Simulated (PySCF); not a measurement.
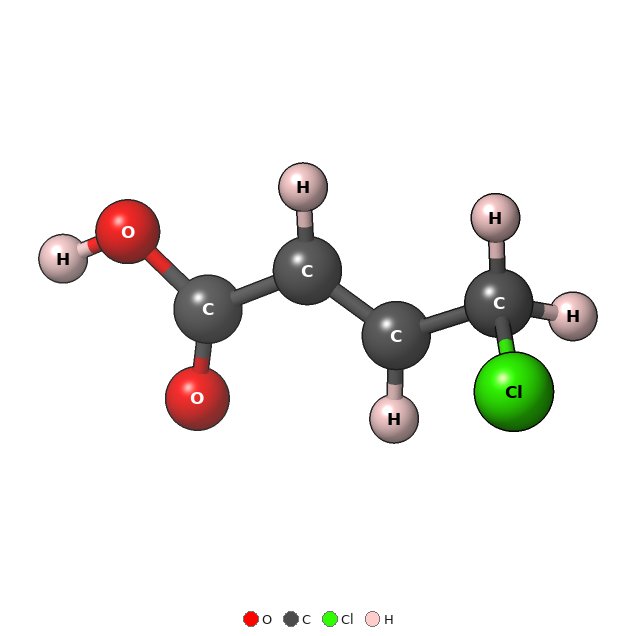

Every bond is drawn as one stick, whatever its order.

The geometry was computed by an optimisation with GFN2-xTB. No frequency run is at hand to confirm it as a minimum.

**Give the formula.**

C4H5ClO2, 12 atoms: 4 carbon, 5 hydrogen, 1 chlorine and 2 oxygen.

**Name functional groups in it.**

Among them: carboxylic acid, alkene, C–Cl bond.

**How many bonds of each kind are drawn?**

4 C–H, 3 C–C, 2 C–O, 1 C–Cl, 1 O–H.

The parts below concern this one geometry. Atoms keep their numbers from picture to picture.

### Geometry

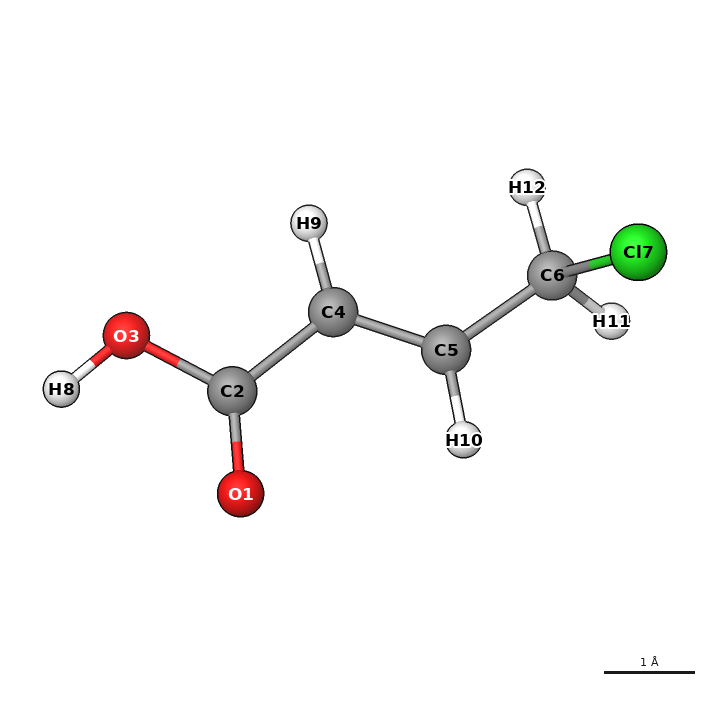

Numbered structure. No frequency run is at hand to confirm it as a minimum.

Which atoms are bonded, and how long are the bonds?

```csv
bond,length (Å),order
O1–C2,1.204,double
C2–O3,1.341,single
C2–C4,1.474,single
O3–H8,0.970,single
C4–C5,1.330,double
C4–H9,1.079,single
C5–C6,1.482,single
C5–H10,1.082,single
C6–Cl7,1.799,single
C6–H11,1.090,single
C6–H12,1.089,single
```

### NMR shielding

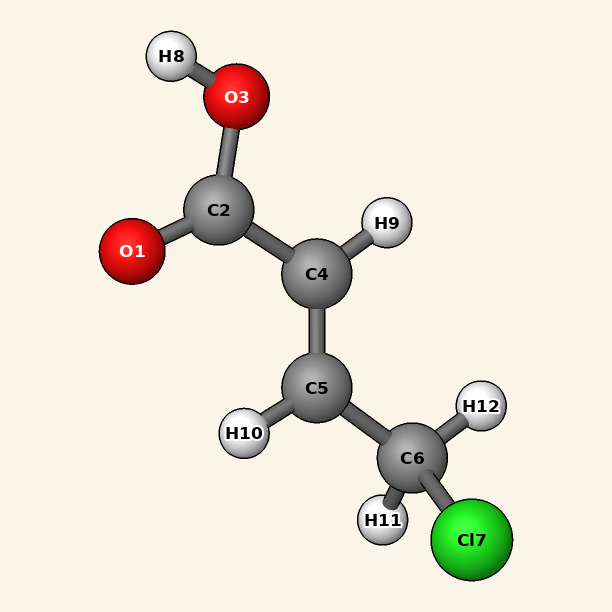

No frequency run is at hand to confirm it as a minimum. Level of theory: GIAO PBE0/pcSseg-1 NMR shielding, non-relativistic, gas phase (PySCF 2.14.0). Principal shieldings σ11 ≤ σ22 ≤ σ33, span Ω = σ33 − σ11, skew κ = 3(σiso − σ22)/Ω.

Give the shielding tensors of the Cl atoms.

| atom | σ11 | σ22 | σ33 | σiso | Ω | κ |
| --- | --- | --- | --- | --- | --- | --- |
| Cl7 | 642.0 | 737.5 | 1082.9 | 820.8 | 440.9 | 0.57 |

Shieldings and span in ppm.

### Electronic properties

No frequency run is at hand to confirm it as a minimum. Level of theory: PBE0/pcSseg-1, gas phase (PySCF 2.14.0).

**What is the dipole moment?**

2.48 D.

**Give the HOMO energy (Kohn–Sham orbital) at this level.**

−8.32 eV.

**Estimate the HOMO–LUMO gap.**

6.48 eV.

### Quadrupole coupling

No frequency run is at hand to confirm it as a minimum. Electric field gradients from the ground-state density, PBE0/pcSseg-1 (PySCF 2.14.0), non-relativistic apart from any core potentials.

Give the largest field-gradient component, the quadrupole coupling constant and the asymmetry for 17O at O1 (Q = −25.6 mb), 17O at O3 (Q = −25.6 mb), 35Cl at Cl7 (Q = −81.7 mb), 2H at H8 (Q = 2.86 mb), 2H at H9 (Q = 2.86 mb).

```json
{"atom": "O1", "V_zz (a.u.)": "−1.545", "e²qQ/h (MHz)": "9.29", "η": "0.10"}
{"atom": "O3", "V_zz (a.u.)": "1.630", "e²qQ/h (MHz)": "−9.80", "η": "0.45"}
{"atom": "Cl7", "V_zz (a.u.)": "4.115", "e²qQ/h (MHz)": "−79.0", "η": "0.04"}
{"atom": "H8", "V_zz (a.u.)": "0.434", "e²qQ/h (MHz)": "0.292", "η": "0.09"}
{"atom": "H9", "V_zz (a.u.)": "0.325", "e²qQ/h (MHz)": "0.218", "η": "0.08"}
```

### Charges

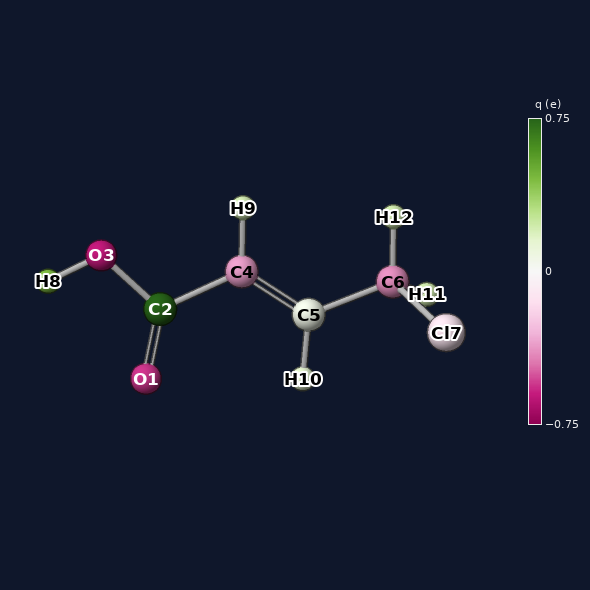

Atoms are coloured by their ESP-fitted charges. No frequency run is at hand to confirm it as a minimum. Level of theory: PBE0/pcSseg-1, gas phase (PySCF 2.14.0).

List the ESP-fitted charges.

```csv
atom,value (e)
O1,−0.56
C2,0.74
O3,−0.61
C4,−0.36
C5,0.06
C6,−0.39
Cl7,−0.11
H8,0.44
H9,0.20
H10,0.15
H11,0.21
H12,0.21
```

The PBE0/pcSseg-1 NMR shielding run behind this (12 atoms in its input) took 25 s (wall time) on one thread (processor not recorded).
